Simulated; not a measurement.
# 1T-CdBrI 4 layers, AA: gap against applied field, fitted and tested on a withheld row

System: 1T-CdBrI 4 layers, AA, 4 I, 4 Cd and 4 Br in the cell. Cell as run: a = 4.133, b = 4.133, c = 40.923 Å, angles 90.0, 90.0, 120.0°, 12 atoms. From the study “4-layer 1T-CdBrI (AA) in a perpendicular field”.

Method: plane-wave DFT, PBE-D3(BJ), built-in PAW; response to a field along the normal, atoms held. The program's warnings: xc potential rough in thin density. Semilocal functionals give gaps that are too small, and excitons are not included. Spin-orbit coupling is left out, which matters for the bands of elements this heavy.

The smaller of the gaps on the path and on the k-mesh, counted as 0 under 0.03 eV.

The table, with one value held back:

```tsv
applied field (V/Å)	gap (eV)
-0.05	1.830
0	1.648
0.05	1.457
0.1	1.260
0.2	0.856
0.3	?
```

Q: Fit the rows given and predict the gap at applied field = 0.3 V/Å.

**Law.** A field shifts band edges to first order where they sit on different layers and to second order through mixing, so the gap is fitted as a parabola in the field. In symbols, E_g = c0 + c1 F + c2 F², with gap in eV.

**Fit.** Least squares on 5 rows gives c0 = 1.64639, c1 = -3.74373 and c2 = -1.05125.

```tsv
applied field (V/Å)	computed	fit	computed − fit
-0.05	1.830	1.8309	-0.0009
0	1.648	1.6464	0.0016
0.05	1.457	1.4566	0.0004
0.1	1.260	1.2615	-0.0015
0.2	0.856	0.8556	0.0004
```

The linear term is -3.74 eV per V/Å and the quadratic one -1.05 eV per (V/Å)².

**Prediction.** At applied field = 0.3 V/Å the law predicts 0.4287 eV. The computed value is 0.468 eV, 0.0393 above the prediction (9.2 % of it). The row lies beyond the fitted rows, so this is an extrapolation. The miss is 36 times the rms residual of the fit, 0.0011.

So the prediction fails: the law follows the fitted rows but not this one.

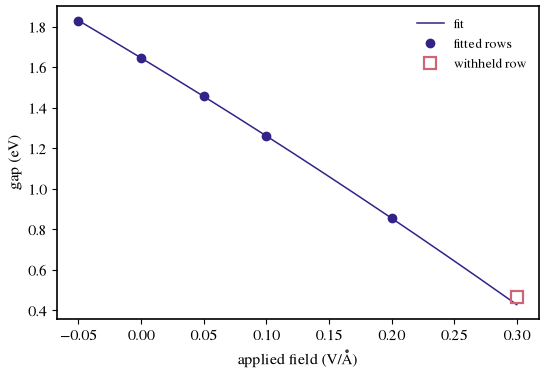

The rows, the fitted law and the withheld row.

Measured cost of this study's runs, whether or not they are used above (PBE-D3(BJ), CdIBr, 12 atoms, k-mesh 12×12×1, cutoff 420 eV), all on 4 threads of Arm Neoverse V2, shared host:

| run | runs | wall time |
| --- | --- | --- |
| SCF, bands and DOS | 2 | 1.7 to 1.8 min each |
| SCF and bands | 4 | 93 to 95 s each |

[Logs are printed without paths, hosts, clocks, repeated set-up lines and the standing remarks that a program may print on its own settings, such as how far it seeks lower states.]

[Hosts, paths, dates, database ids (printed as entryN), source tags and the programs' standing remarks are cut or masked in the printed files.]

[Maps of the electrostatic potential energy from the program leave out the sawtooth potential of an applied field or a dipole correction, so their vacuum need not be flat; planar profiles and work functions include it.]
